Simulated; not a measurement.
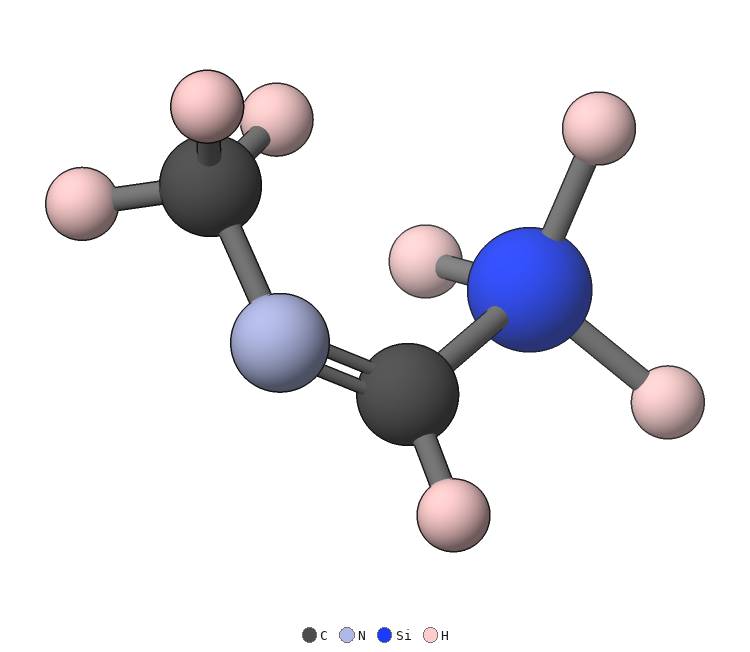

Starting geometry of the run.

The calculation was set up as follows.

```yaml
crystal:
  periodic: [false, false, false]
  atoms:
    - {symbol: C, position_ang: [-0.772310, 1.442042, -0.178194]}
    - {symbol: N, position_ang: [-1.410744, 0.156778, -0.230512]}
    - {symbol: C, position_ang: [-0.717444, -0.891321, -0.079531]}
    - {symbol: Si, position_ang: [1.157153, -1.039191, 0.225489]}
    - {symbol: H, position_ang: [-0.959412, 1.967662, -1.118716]}
    - {symbol: H, position_ang: [-1.239200, 2.036351, 0.612136]}
    - {symbol: H, position_ang: [0.313395, 1.412921, -0.001581]}
    - {symbol: H, position_ang: [-1.274600, -1.833606, -0.131203]}
    - {symbol: H, position_ang: [1.559518, -0.369283, 1.490951]}
    - {symbol: H, position_ang: [1.941096, -0.451462, -0.893419]}
    - {symbol: H, position_ang: [1.467746, -2.487990, 0.325179]}
basis:
  gaussian: {orbitals: "6-31G*"}
hamiltonian: {xc: {name: BLYP}, dispersion: d3bjatm}
md: {timestep: 1 fs, n_steps: 50, ensemble: nvt_nose_hoover, temperature: 1500, initial_velocities: maxwell_boltzmann, seed: 945}
```

It was started with:

```sh
dft run in.yaml --threads 2 --pin off --events-out ev --progress --plain --max-ram 4352MiB
```

Output (its end):

```
mean field -11551.19805507 eV, -424.4986988407 hartree, gradient 1.6e-5 eV, S^2 0.000000; 1 other end points of the search recorded, 0 dependent functions left out
the calculation of the forces begins
reference -11551.19837126 eV, -424.4987104605 hartree; 20, 20 occupied and 58, 58 virtual orbitals, 1028 factors
md step    50: t =    50.00 fs  T =   793.9 K  F+E_penalty+E_count = -11551.64272101 eV  E_kin = 0.923558 eV  conserved = -11550.82784748 eV  (51 SCF iters, 3 dispersion substeps)
Total energy: -11551.64303720 eV, -424.5150516321 hartree
Atom 0 at    -0.922692     1.585713    -0.213342 Å, force     1.820292    -0.056019     0.698353 eV/Å
Atom 1 at    -1.414888     0.236139    -0.214163 Å, force    -1.634842    -1.727025    -0.828089 eV/Å
Atom 2 at    -0.807358    -0.888901    -0.076343 Å, force     1.410464     0.269546    -0.103367 eV/Å
Atom 3 at     1.285971    -1.149421     0.232791 Å, force    -2.420131     2.351009    -2.708682 eV/Å
Atom 4 at    -0.947384     2.139379    -1.224876 Å, force    -0.039044    -1.051565     1.096368 eV/Å
Atom 5 at    -1.549171     2.161442     0.508115 Å, force     0.259468    -0.043902    -0.336125 eV/Å
Atom 6 at     0.146436     1.521307     0.203034 Å, force    -0.660251     0.920287    -0.562733 eV/Å
Atom 7 at    -1.376725    -1.876979    -0.142792 Å, force     0.144332     1.193978     0.106682 eV/Å
Atom 8 at     1.421762    -0.348984     1.412499 Å, force     0.743612     0.936759     0.832337 eV/Å
Atom 9 at     1.924062    -0.633658    -1.153495 Å, force    -0.183413    -0.567119     1.541286 eV/Å
Atom 10 at     1.521293    -2.460217     0.631041 Å, force     0.559511    -2.225947     0.263971 eV/Å
Dipole moment:     0.202760     0.035691     0.019726 e Å
```

The run converged.

Cost: the calculation behind this (11 atoms in its input) took 70 s on 2 threads of Arm Neoverse V1. The host was shared, so the time is rough. The program was a development build.
